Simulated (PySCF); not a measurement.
# Run report: Cf⁸⁹⁺, atomic calculation

Cf⁸⁹⁺, configuration 1s2 2s2 2p5, multiplicity 2. Computed at this level: unrestricted LDA, even-tempered 18s13p5d5f4g, spin-free X2C-1e, Gaussian nucleus (PySCF).

### Summary

- outcome: converged
- total energy: −19883.1818 hartree
- ⟨S²⟩: 0.750
- ⟨L²⟩: 2.00
- SCF iterations: 4
- hardware: 1 CPU thread, shared host
- CPU time: 0.61 s (integrals apart)

### Remarks

The driver held the occupations shell by shell, and empty p levels lie below the filled 2p.

### Input file
```python
from pyscf import gto, scf, dft, mp, cc
mol = gto.M(atom="Cf 0 0 0", charge=89, spin=1, symmetry="D2h",
            basis=gto.etbs([(0, 18, 80, 2.2), (1, 13, 100, 2.2), (2, 5, 400, 2.4), (3, 5, 590, 2.4), (4, 4, 890, 2.4)]),
            nucmod="G")
mf = dft.UKS(mol, xc="LDA,VWN").sfx2c1e()
mf.irrep_nelec = {'Ag': (2, 2), 'B1u': (1, 1), 'B2u': (1, 1), 'B3u': (1, 0)}
mf.kernel()
```

The script is an equivalent of what the driver set up; the driver started from orbitals of its own, so the log can be shorter than this script's would be, and it computed the properties (radii, ⟨L²⟩, response) afterwards. It held the occupations shell by shell, which the script's counts by irreducible representation don't always enforce.

### Log (extracts)
```
damping factor = 0
level_shift factor = 0
DIIS = <class 'pyscf.scf.diis.CDIIS'>
diis_start_cycle = 1
diis_space = 10
diis_damp = 0
SCF conv_tol = 1e-09
SCF conv_tol_grad = None
number electrons alpha = 5  beta = 4
XC functionals = LDA,VWN
    P. A. M. Dirac.,  Math. Proc. Cambridge Philos. Soc. 26, 376 (1930)
    F. Bloch.,  Z. Phys. 57, 545 (1929)
    S. H. Vosko, L. Wilk, and M. Nusair.,  Can. J. Phys. 58, 1200 (1980)
cycle= 1 E= -19883.1817866873  delta_E= -0.0237  |g|= 0.0879  |ddm|= 0.00538
cycle= 2 E= -19883.1817897536  delta_E= -3.07e-06  |g|= 0.00271  |ddm|= 6.64e-05
cycle= 3 E= -19883.1817897583  delta_E= -4.64e-09  |g|= 2.86e-05  |ddm|= 2.51e-06
cycle= 4 E= -19883.1817897583  delta_E= 1.09e-11  |g|= 6.38e-08  |ddm|= 3.01e-08
converged SCF energy = -19883.1817897583  <S^2> = 0.75000211  2S+1 = 2.0000021
```

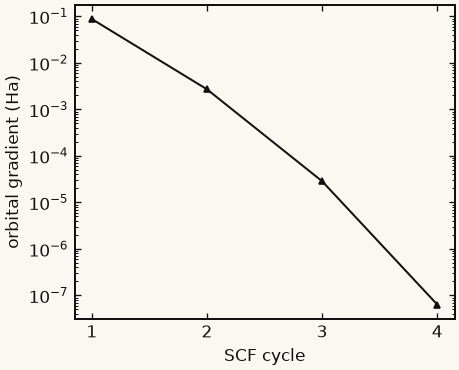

**Figure 1.** Convergence: orbital gradient against the SCF cycle. The residual falls at every step. It goes from 0.088 to 6.4×10⁻⁸ in 4 steps.

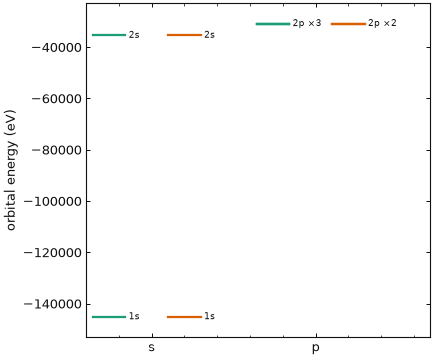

**Figure 2.** Orbital energies of the mean field, from the top down to −145.1 keV, by angular momentum, α spin at the left of each column and β at the right; ×n counts the orbitals under one label. Empty levels that the record names by l alone aren't drawn. The highest filled orbital is 2p β at −30.78 keV, the lowest empty one p β at −30.78 keV.
